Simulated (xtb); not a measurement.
# Single-point calculation of SiP₂NH₈ (charge +1)

System: SiP₂NH₈, charge +1.
Method: GFN1-xTB, ddCOSMO solvent cs2 (xtb 6.7.1).

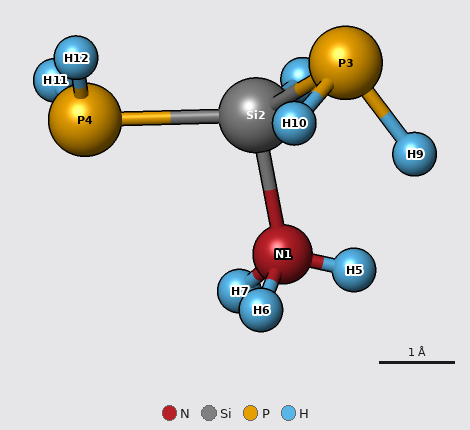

**Figure 1.** The input geometry (ball-and-stick view, seen at a tilt; atoms are numbered from 1 in the order of the input). Bond lengths as drawn: H–N 0.99 to 1.13 Å, H–P 1.17 to 1.54 Å, H–Si 1.42 Å, N–Si 1.94 Å and P–Si 2.28 to 2.29 Å.

**Input file (input.xyz)**
```
12

N     -0.86971800     1.18742800    -0.25029700
Si    -0.04406300    -0.38153600     0.54081800
P      2.11967200     0.01523000     1.19207200
P     -0.47644300    -1.90801400    -1.10094100
H     -0.85238600     1.98961300     0.32312800
H     -0.38238300     1.55671500    -1.19499700
H     -1.84125000     1.11208100    -0.70250900
H     -0.88843100    -0.34670100     1.67877300
H      1.79151100     1.52254000     1.12330200
H      2.61584000     0.16229700    -0.10735200
H     -1.41236700    -2.60574700    -0.67948000
H      0.48367700    -2.55664400    -0.93394100
```

**File .CHRG**
```
1
```

**File .UHF**
```
0
```

Run on 1 thread of Intel Xeon (Granite Rapids), 128 GiB of memory available, shared host.

Command:
```bash
xtb input.xyz --cosmo cs2 --gfn 1 --wbo --parallel 1 | tee xtb.out
```

**Log**
```
* xtb version 6.7.1
   ID    Z sym.   atoms
    1    7 N      1
    2   14 Si     2
    3   15 P      3, 4
    4    1 H      5-12

           -------------------------------------------------
          |                Calculation Setup                |
           -------------------------------------------------

          program call               : xtb input.xyz --cosmo cs2 --gfn 1 --wbo --parallel 1
          coordinate file            : input.xyz
          omp threads                :                     1

           -------------------------------------------------
          |                 G F N 1 - x T B                 |
           -------------------------------------------------

      * Hamiltonian:
        H0-scaling (s, p, d)           1.850000    2.250000    2.000000
        zeta-weighting                 0.000000
      * Dispersion:
        s8                             2.400000
        a1                             0.630000
        a2                             5.000000
        s9                             0.000000
      * Repulsion:
        kExp                           1.500000
        rExp                           1.000000
      * Coulomb:
        alpha                          2.000000
        third order                    atomic
        anisotropic                    false
      * Halogen bond correction:
        rad-scale                      1.300000
        damping                        0.440000

      * Solvation model:               COSMO
        Solvent                        cs2
        Parameter file                 internal GFN1-xTB/ALPB+COSMO
        Dielectric constant                2.6400E+00
        Reference state                gsolv [1 M gas/solution]
        Free energy shift                  0.0000E+00 Eh       0.0000E+00 kcal/mol
        Temperature                        2.9815E+02 K
        Density                            1.2600E+00 kg/L
        Solvent mass                       7.6140E+01 g/mol
        vdW Radii scaling                  1.0000E+00
        Surface tension                    1.0000E-05 Eh       1.5569E+01 dyn/cm
        Grid points                               230 per atom

          ...................................................
          :                      SETUP                      :
          :.................................................:
          :  # basis functions                  50          :
          :  # atomic orbitals                  47          :
          :  # shells                           27          :
          :  # electrons                        26          :
          :  # halogen bonds                     0          :
          :  max. iterations                   250          :
          :  Hamiltonian                  GFN1-xTB          :
          :  restarted?                      false          :
          :  GBSA solvation                   true          :
          :  PC potential                    false          :
          :  electronic temp.          300.0000000     K    :
          :  accuracy                    1.0000000          :
          :  -> integral cutoff          0.2500000E+02      :
          :  -> integral neglect         0.1000000E-07      :
          :  -> SCF convergence          0.1000000E-05 Eh   :
          :  -> wf. convergence          0.2000000E-04 e    :
          :  Broyden damping             0.4000000          :
          :  net charge                          1          :
          :  unpaired electrons                  0          :
          ...................................................

 iter      E             dE          RMSdq      gap      omega  full diag
   1    -14.3937583 -0.143938E+02  0.450E+00    4.45       0.0  T
   2    -14.4273762 -0.336179E-01  0.266E+00    4.46       1.0  T
   3    -14.4363080 -0.893172E-02  0.616E-01    4.46       1.0  T
   4    -14.4359811  0.326857E-03  0.111E-01    4.47       1.0  T
   5    -14.4365315 -0.550364E-03  0.858E-02    4.45       1.0  T
   6    -14.4361274  0.404094E-03  0.197E-02    4.46       1.5  T
   7    -14.4360320  0.953680E-04  0.357E-03    4.46       8.1  T
   8    -14.4360176  0.143983E-04  0.128E-03    4.46      22.5  T
   9    -14.4360087  0.893838E-05  0.302E-04    4.46      95.5  T
  10    -14.4360095 -0.837241E-06  0.781E-05    4.46     369.7  T
  11    -14.4360093  0.244922E-06  0.112E-05    4.46    2576.4  T

   *** convergence criteria satisfied after 11 iterations ***

         #    Occupation            Energy/Eh            Energy/eV
      -------------------------------------------------------------
         1        2.0000           -0.8696974             -23.6657
       ...           ...                  ...                  ...
         7        2.0000           -0.5750011             -15.6466
         8        2.0000           -0.5708181             -15.5328
         9        2.0000           -0.5427505             -14.7690
        10        2.0000           -0.5246863             -14.2774
        11        2.0000           -0.5125143             -13.9462
        12        2.0000           -0.4760192             -12.9531
        13        2.0000           -0.4474719             -12.1763 (HOMO)
        14                         -0.2836366              -7.7181 (LUMO)
        15                         -0.2735001              -7.4423
        16                         -0.2654220              -7.2225
        17                         -0.2308472              -6.2817
        18                         -0.2272147              -6.1828
       ...                                ...                  ...
        47                          2.5990211              70.7230
      -------------------------------------------------------------
                  HL-Gap            0.1638353 Eh            4.4582 eV
             Fermi-level           -0.3655542 Eh           -9.9472 eV

 SCC (total)                   0 d,  0 h,  0 min,  0.068 sec
 SCC setup                      ...        0 min,  0.000 sec (  0.698%)
 Dispersion                     ...        0 min,  0.000 sec (  0.054%)
 classical contributions        ...        0 min,  0.000 sec (  0.025%)
 integral evaluation            ...        0 min,  0.003 sec (  3.967%)
 iterations                     ...        0 min,  0.054 sec ( 80.180%)
 molecular gradient             ...        0 min,  0.008 sec ( 11.611%)
 printout                       ...        0 min,  0.002 sec (  2.951%)

         :::::::::::::::::::::::::::::::::::::::::::::::::::::
         ::                     SUMMARY                     ::
         :::::::::::::::::::::::::::::::::::::::::::::::::::::
         :: total energy             -14.281631486017 Eh    ::
         :: total w/o Gsasa/hb       -14.260070359945 Eh    ::
         :: gradient norm              0.302394859961 Eh/a0 ::
         :: HOMO-LUMO gap              4.458185430493 eV    ::
         ::.................................................::
         :: SCC energy               -14.436009257232 Eh    ::
         :: -> electrostatic           0.102141323229 Eh    ::
         :: -> Gsolv                  -0.083134382639 Eh    ::
         ::    -> Gelec               -0.061573256567 Eh    ::
         ::    -> Gsasa               -0.021561126073 Eh    ::
         ::    -> Ghb                  0.000000000000 Eh    ::
         ::    -> Gshift               0.000000000000 Eh    ::
         :: repulsion energy           0.159651494824 Eh    ::
         :: dispersion energy         -0.005273723610 Eh    ::
         :: halogen bond corr.         0.000000000000 Eh    ::
         :: add. restraining           0.000000000000 Eh    ::
         :: total charge               1.000000000000 e     ::
         :::::::::::::::::::::::::::::::::::::::::::::::::::::

           -------------------------------------------------
          |                Property Printout                |
           -------------------------------------------------

    * Orbital Energies and Occupations

         #    Occupation            Energy/Eh            Energy/eV
      -------------------------------------------------------------
         1        2.0000           -0.8696974             -23.6657
         2        2.0000           -0.8009305             -21.7944
         3        2.0000           -0.7937301             -21.5985
         4        2.0000           -0.6707258             -18.2514
         5        2.0000           -0.6612769             -17.9943
         6        2.0000           -0.6417675             -17.4634
         7        2.0000           -0.5750011             -15.6466
         8        2.0000           -0.5708181             -15.5328
         9        2.0000           -0.5427505             -14.7690
        10        2.0000           -0.5246863             -14.2774
        11        2.0000           -0.5125143             -13.9462
        12        2.0000           -0.4760192             -12.9531
        13        2.0000           -0.4474719             -12.1763 (HOMO)
        14                         -0.2836366              -7.7181 (LUMO)
        15                         -0.2735001              -7.4423
        16                         -0.2654220              -7.2225
        17                         -0.2308472              -6.2817
        18                         -0.2272147              -6.1828
        19                         -0.2115053              -5.7554
        20                         -0.1825197              -4.9666
        21                         -0.1718146              -4.6753
        22                         -0.1646870              -4.4814
        23                         -0.1544448              -4.2027
        24                         -0.1329298              -3.6172
       ...                                ...                  ...
        47                          2.5990211              70.7230
      -------------------------------------------------------------
                  HL-Gap            0.1638353 Eh            4.4582 eV
             Fermi-level           -0.3655542 Eh           -9.9472 eV

  Mulliken/CM5 charges         n(s)   n(p)   n(d)
     1N    -0.33148 -0.85144   1.495  3.836  0.000
     2Si    0.39024  0.28374   1.304  1.560  0.745
     3P    -0.02647 -0.16709   1.789  3.184  0.053
     4P    -0.13357 -0.40222   1.656  3.453  0.024
     5H     0.27294  0.47425   0.727  0.000  0.000
     6H     0.26518  0.40866   0.735  0.000  0.000
     7H     0.27419  0.43598   0.726  0.000  0.000
     8H    -0.04263  0.05866   1.043  0.000  0.000
     9H     0.03657  0.10001   0.963  0.000  0.000
    10H     0.06918  0.15630   0.931  0.000  0.000
    11H     0.10972  0.23571   0.890  0.000  0.000
    12H     0.11613  0.26743   0.884  0.000  0.000

Wiberg/Mayer (AO) data.
largest (>0.10) Wiberg bond orders for each atom

 ---------------------------------------------------------------------------
     #   Z sym  total        # sym  WBO       # sym  WBO       # sym  WBO
 ---------------------------------------------------------------------------
     1   7 N    3.437 --     5 H    0.901     6 H    0.894     7 H    0.892
                             2 Si   0.708
     2  14 Si   4.327 --     4 P    1.228     3 P    1.164     8 H    0.905
                             1 N    0.708
     3  15 P    3.144 --     2 Si   1.164    10 H    0.925     9 H    0.908
     4  15 P    3.223 --     2 Si   1.228    12 H    0.929    11 H    0.924
     5   1 H    0.930 --     1 N    0.901
     6   1 H    0.935 --     1 N    0.894
     7   1 H    0.928 --     1 N    0.892
     8   1 H    0.995 --     2 Si   0.905
     9   1 H    0.998 --     3 P    0.908
    10   1 H    0.997 --     3 P    0.925
    11   1 H    0.988 --     4 P    0.924
    12   1 H    0.989 --     4 P    0.929
 ---------------------------------------------------------------------------

Topologies differ in total number of bonds
Writing topology from bond orders to xtbtopo.mol

 dipole moment from electron density (au)
     X       Y       Z
  -1.0109   1.2445  -0.5108  total (Debye):    4.277

           -------------------------------------------------
          | TOTAL ENERGY              -14.281631486017 Eh   |
          | GRADIENT NORM               0.302394859961 Eh/α |
          | HOMO-LUMO GAP               4.458185430493 eV   |
           -------------------------------------------------

------------------------------------------------------------------------
------------------------------------------------------------------------
 total:
 *  cpu-time:     0 d,  0 h,  0 min,  0.073 sec
 * ratio c/w:     0.995 speedup
 SCF:
 *  cpu-time:     0 d,  0 h,  0 min,  0.067 sec
 * ratio c/w:     0.995 speedup
```

**Results in brief**

```tsv
quantity	value
outcome	converged
electrons treated	26
total energy	−14.281631 hartree
dispersion energy	−0.005274 hartree
solvation energy	−0.083134 hartree
basis functions	50
HOMO	−12.18 eV
LUMO	−7.72 eV
peak memory	0.068 GiB
```
